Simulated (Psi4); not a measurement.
# Run report: CrO$_{3}$, single-point calculation

System: CrO$_{3}$, SMILES [O]=[Cr](=[O])=[O].
Method: wB97X/def2-SVP, RKS (Psi4 1.11).

The geometry comes from this level: GFN2-xTB.

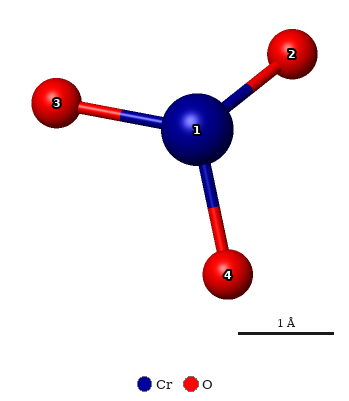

*The input geometry (ball-and-stick view, seen at a tilt; atoms are numbered from 1 in the order of the input). Sticks mark near contacts.*

Bond lengths as drawn: Cr–O 1.56 Å.

## Input (cro3.py)
```python
import psi4

psi4.set_memory('1600 MB')
psi4.set_num_threads(1)
psi4.core.set_output_file('cro3.out', False)

with open('cro3.xyz') as f:
    atoms = ''.join(f.readlines()[2:])
m = psi4.geometry('0 1\n' + atoms + 'symmetry c1')

options = {'basis': 'def2-SVP', 'puream': True, 'e_convergence': 1e-09, 'd_convergence': 1e-08, 'scf_type': 'pk', 'dft_radial_points': 99, 'dft_spherical_points': 590}
psi4.set_options(options)

energy_value = psi4.energy('wb97x')
print(f'wb97x energy: {energy_value:.10f} Eh')
```

## File cro3.xyz
```
4
CrO3
Cr    -0.003020     0.002610     0.338280
O      1.492000    -0.027130    -0.099340
O     -0.721890     1.303510    -0.128650
O     -0.767080    -1.278990    -0.110290
```

Command:
```bash
python cro3.py
```

## What the program printed
```
=> Loading Basis Set <=

    Name: DEF2-SVP
    Role: ORBITAL
    Keyword: BASIS

         ---------------------------------------------------------
                                   SCF
                              RKS Reference
                        1 Threads,   1525 MiB Core
         ---------------------------------------------------------

  ==> Geometry <==

    Molecular point group: c1
    Full point group: C1

    Geometry (in Angstrom), charge = 0, multiplicity = 1:

       Center              X                  Y                   Z               Mass
    ------------   -----------------  -----------------  -----------------  -----------------
         CR          -0.001935231762     0.001671118246     0.216592291246    51.940506230000
         O            1.493084768238    -0.028068881754    -0.221027708754    15.994914619570
         O           -0.720805231762     1.302571118246    -0.250337708754    15.994914619570
         O           -0.765995231762    -1.279928881754    -0.231977708754    15.994914619570

  Running in c1 symmetry.

  Rotational constants: A =      0.28855  B =      0.28845  C =      0.15797 [cm^-1]
  Rotational constants: A =   8650.46153  B =   8647.65098  C =   4735.84189 [MHz]
  Nuclear repulsion =  234.974325877743723

  Charge       = 0
  Multiplicity = 1
  Electrons    = 48
  Nalpha       = 24
  Nbeta        = 24

  ==> Algorithm <==

  SCF Algorithm Type is PK.
  DIIS enabled.
  MOM disabled.
  Fractional occupation disabled.
  Guess Type is SAD.
  Energy threshold   = 1.00e-09
  Density threshold  = 1.00e-08
  Integral threshold = 1.00e-12

  ==> Primary Basis <==

  Basis Set: DEF2-SVP
    Blend: DEF2-SVP
    Number of shells: 29
    Number of basis functions: 73
    Number of Cartesian functions: 81
    Spherical Harmonics?: true
    Max angular momentum: 3

  ==> DFT Potential <==

   => LibXC <=

    Version 7.1.2

   => Composite Functional: WB97X <=

    wB97X Hyb-GGA Exchange-Correlation Functional

    Deriv               =              1
    GGA                 =           TRUE
    Meta                =          FALSE

    Exchange Hybrid     =           TRUE
    MP2 Hybrid          =          FALSE

   => Exchange-Correlation Functionals <=

    1.0000   wB97X range-separated functional

   => Exact (HF) Exchange <=

    0.8423            HF,LR [omega = 0.3000]
    0.1577               HF

   => LibXC Density Thresholds  <==

    XC_HYB_GGA_XC_WB97X:  1.00E-14

   => Molecular Quadrature <=

    Radial Scheme          =       TREUTLER
    Pruning Scheme         =           NONE
    Nuclear Scheme         =       TREUTLER

    Blocking Scheme        =         OCTREE
    BS radius alpha        =              1
    Pruning alpha          =              1
    Radial Points          =             99
    Spherical Points       =            590
    Total Points           =         226386
    Total Blocks           =           1755
    Max Points             =            256
    Max Functions          =             72
    Weights Tolerance      =       1.00E-15

  ==> Integral Setup <==

  Using in-core PK algorithm.
   Calculation information:
      Number of atoms:                   4
      Number of AO shells:              29
      Number of primitives:             65
      Number of atomic orbitals:        81
      Number of basis functions:        73

      Integral cutoff                 1.00e-12
      Number of threads:                 1

  Performing in-core PK
  Using 10947153 doubles for integral storage.
  We computed 88389 shell quartets total.
  Whereas there are 94830 unique shell quartets.

  Computing range-separated integrals for PK
  We computed 88389 wK shell quartets total.
  Whereas there are 94830 wK unique shell quartets.

  ==> DiskJK: Disk-Based J/K Matrices <==

    J tasked:                  Yes
    K tasked:                  Yes
    wK tasked:                 Yes
    Omega:               3.000E-01
    Memory [MiB]:              758
    Schwarz Cutoff:          1E-12

  Cached 100.0% of DFT collocation blocks in 0.377 [GiB].

  Minimum eigenvalue in the overlap matrix is 1.9167003421E-02.
  Reciprocal condition number of the overlap matrix is 5.6249561916E-03.
    Using symmetric orthogonalization.

  ==> Pre-Iterations <==

  SCF Guess: Superposition of Atomic Densities via on-the-fly atomic UHF (no occupation information).

   -------------------------
    Irrep   Nso     Nmo
   -------------------------
     A         73      73
   -------------------------
    Total      73      73
   -------------------------

  ==> Iterations <==

                        Total Energy        Delta E     RMS |[F,P]|

   @RKS iter SAD: -1268.26645692163038   -1.26827e+03   0.00000e+00
   @RKS iter   1: -1269.55324610228035   -1.28679e+00   8.79887e-03 ADIIS/DIIS
   @RKS iter   2: -1268.81503577059584    7.38210e-01   2.41967e-02 ADIIS/DIIS
   @RKS iter   3: -1269.67577159495750   -8.60736e-01   3.53581e-03 ADIIS/DIIS
   @RKS iter   4: -1269.69872871288430   -2.29571e-02   1.29028e-03 ADIIS/DIIS
   @RKS iter   5: -1269.70154896481017   -2.82025e-03   7.01491e-05 DIIS
   @RKS iter   6: -1269.70160692300692   -5.79582e-05   2.95556e-05 DIIS
   @RKS iter   7: -1269.70161926495393   -1.23419e-05   1.63104e-05 DIIS
   @RKS iter   8: -1269.70162151599425   -2.25104e-06   1.83218e-05 DIIS
   @RKS iter   9: -1269.70162254970842   -1.03371e-06   3.74766e-06 DIIS
   @RKS iter  10: -1269.70162279346232   -2.43754e-07   1.20859e-06 DIIS
   @RKS iter  11: -1269.70162283207378   -3.86115e-08   4.19835e-07 DIIS
   @RKS iter  12: -1269.70162283620471   -4.13092e-09   1.75923e-07 DIIS
   @RKS iter  13: -1269.70162283706827   -8.63565e-10   1.65023e-07 DIIS
   @RKS iter  14: -1269.70162283716036   -9.20863e-11   5.91992e-08 DIIS
   @RKS iter  15: -1269.70162283719674   -3.63798e-11   2.50677e-08 DIIS
   @RKS iter  16: -1269.70162283720174   -5.00222e-12   1.22306e-08 DIIS
   @RKS iter  17: -1269.70162283720333   -1.59162e-12   3.33071e-09 DIIS
  Energy and wave function converged.

  ==> Post-Iterations <==

   Electrons on quadrature grid:
      Ntotal   =   48.0000004226 ; deviation = 4.226e-07

    Orbital Energies [Eh]
    ---------------------

    Doubly Occupied:

       1A   -215.873547     2A    -25.022131     3A    -21.322124
       4A    -21.321829     5A    -21.321829     6A    -19.259993
       7A    -19.259982     8A    -19.259976     9A     -3.186254
      10A     -2.140027    11A     -2.140003    12A     -2.126483
      13A     -1.073938    14A     -1.052055    15A     -1.052047
      16A     -0.585006    17A     -0.585002    18A     -0.551623
      19A     -0.551578    20A     -0.544786    21A     -0.464236
      22A     -0.451225    23A     -0.451220    24A     -0.422717

    Virtual:

      25A     -0.098900    26A     -0.050279    27A     -0.050246
      28A      0.045954    29A      0.045985    30A      0.058376
      31A      0.169283    32A      0.302135    33A      0.302158
      34A      0.305441    35A      0.660695    36A      0.675905
      37A      0.675945    38A      0.761916    39A      0.761975
      40A      1.031211    41A      1.047672    42A      1.047697
      43A      1.099494    44A      1.099520    45A      1.141825
      46A      1.142818    47A      1.221179    48A      1.221232
      49A      1.346801    50A      1.412361    51A      1.412408
      52A      2.308685    53A      2.401563    54A      2.401593
      55A      2.508024    56A      2.521771    57A      2.652028
      58A      2.652065    59A      2.679146    60A      2.701116
      61A      2.701154    62A      2.744732    63A      2.744733
      64A      2.788870    65A      2.937572    66A      2.937604
      67A      3.201658    68A      3.276469    69A      3.276598
      70A      3.409454    71A      3.409489    72A      3.480009
      73A      3.485212

    Final Occupation by Irrep:
              A
    DOCC [    24 ]
    NA   [    24 ]
    NB   [    24 ]

  @RKS Final Energy: -1269.70162283720333

   => Energetics <=

    Nuclear Repulsion Energy =            234.9743258777437234
    One-Electron Energy =               -2211.1179165183248188
    Two-Electron Energy =                 762.6809370127296006
    DFT Exchange-Correlation Energy =     -56.2389692093517084
    Empirical Dispersion Energy =           0.0000000000000000
    VV10 Nonlocal Energy =                  0.0000000000000000
    Total Energy =                      -1269.7016228372033311

Computation Completed

Properties will be evaluated at   0.000000,   0.000000,   0.000000 [a0]

Properties computed using the SCF density matrix

 Multipole Moments:

 ------------------------------------------------------------------------------------
     Multipole            Electronic (a.u.)      Nuclear  (a.u.)        Total (a.u.)
 ------------------------------------------------------------------------------------

 L = 1.  Multiply by 2.5417464519 to convert [e a0] to [Debye]
 Dipole X            :         -0.0197170            0.0072355           -0.0124815
 Dipole Y            :          0.0167849           -0.0062480            0.0105368
 Dipole Z            :          2.2019144           -0.8098044            1.3921100
 Magnitude           :                                                    1.3922058

 ------------------------------------------------------------------------------------

	total time  =          7 seconds =       0.12 minutes
```

## Standard output
```
wb97x energy: -1269.7016228372 Eh
```

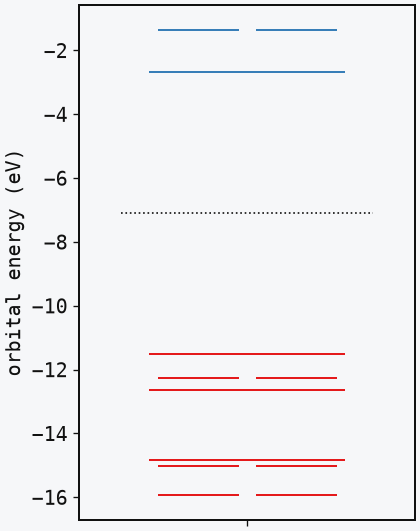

*Orbital energies near the frontier; the dotted line parts filled from empty levels, and levels within 0.02 eV of each other stand side by side.*

Highest filled −11.50 eV, lowest empty −2.69 eV, 8.81 eV apart.

## Key numbers

```json
{"quantity": "outcome", "value": "converged"}
{"quantity": "total energy", "value": "−1269.701623 hartree"}
{"quantity": "basis functions", "value": "73"}
{"quantity": "HOMO", "value": "−11.50 eV"}
{"quantity": "LUMO", "value": "−2.69 eV"}
{"quantity": "dipole moment", "value": "3.54 D"}
{"quantity": "hardware", "value": "1 thread of Intel Xeon (Granite Rapids), 12 GiB of memory available, shared host"}
{"quantity": "wall time", "value": "8.4 s"}
{"quantity": "peak memory", "value": "0.7 GiB"}
```
